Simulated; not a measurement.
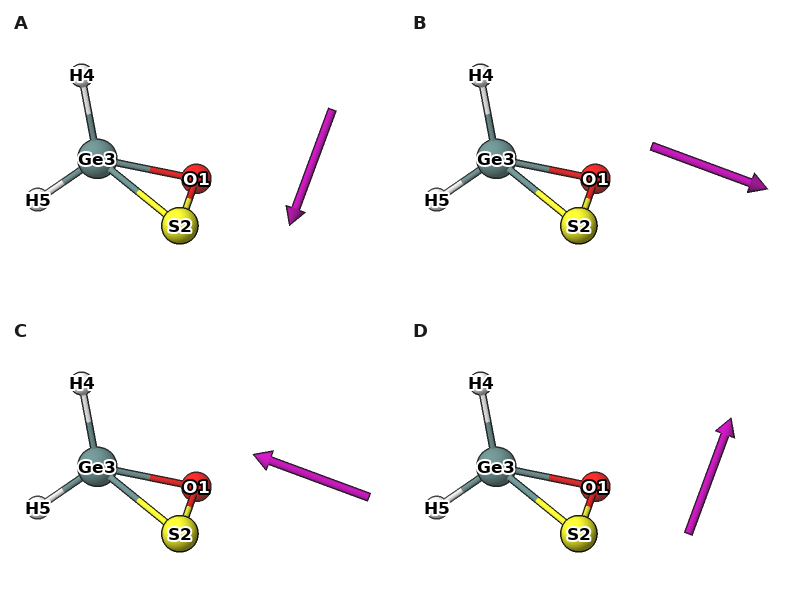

The same molecule four times, each with an arrow. The computed structure is the end point of a PBE0-D4/def2-TZVP optimisation. No frequency run is at hand to confirm it as a minimum. Method: RKS PBE0-D4/def2-TZVP.

**Which arrow points along the dipole moment, from the negative to the positive end?**

C. The dipole moment is 3.20 D; it points from the side of O1, S2 to the side of H4, H5 (the outermost atoms at the two ends).

Run time: the PBE0-D4/def2-TZVP relaxation behind this (5 atoms in its input) took 21 s of wall time on 2 threads of Arm Neoverse V1. The host was shared with other jobs. The program was a development build.
